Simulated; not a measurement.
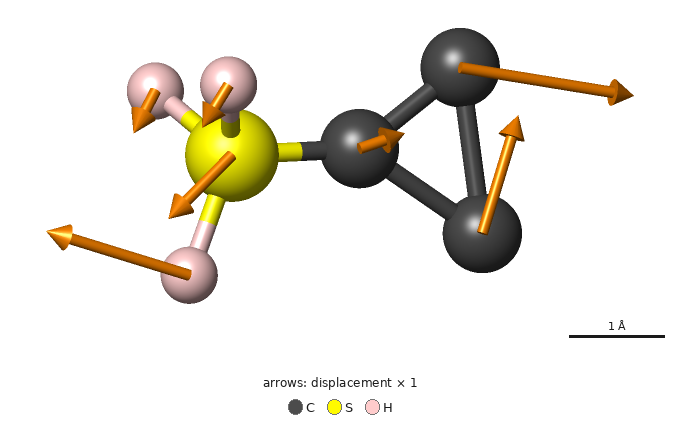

A relaxation of C₃H₃S (charge +1). The starting structure is drawn; orange arrows show the displacements, at their true length. The two geometries are superimposed by the best rigid fit.

A ball-and-stick model, seen at a tilt.



These are results of RKS PBE-D4/def2-SVP, not measurements. Set-up: force threshold 0.03 eV/Å; at most 250 steps.

What did the optimiser do to the structure, and how much energy did it gain?

Over 27 accepted moves (29 points after the start) the energy falls by 513.9 kJ/mol. The largest force component goes from 15 to 0.0025 eV/Å. The line search rejected the trial steps at points 15, 25 of the run, counted from 0. The forces were under the threshold at step 26 (counted from 0), but the run went on from there. A C atom moves most after the best rigid fit: 1.98 Å. By element the largest moves are C 1.98 Å, H 1.68 Å, S 0.99 Å. Some distances before and after: C–S 2.743 → 5.427 Å, C–S 1.440 → 2.830 Å, C–C 1.428 → 2.618 Å, C–C 1.762 → 1.326 Å. Bonds break, among them: C–C (1.43 → 2.62 Å), C–S (1.44 → 2.83 Å). Among the angles between lasting bonds that change: C–C–C 49.5° → 179.7°, H–S–H 111.4° → 93.7°, H–S–H 104.4° → 94.5°.

Run time: a run of the calculation behind this (7 atoms in its input) took 28 s (wall time) on 2 threads of Arm Neoverse V1. Command: `dft run in.yaml --threads 2 --pin off --events-out ev --progress --plain --max-ram 4352MiB`. The host was shared, and the program was a development build.
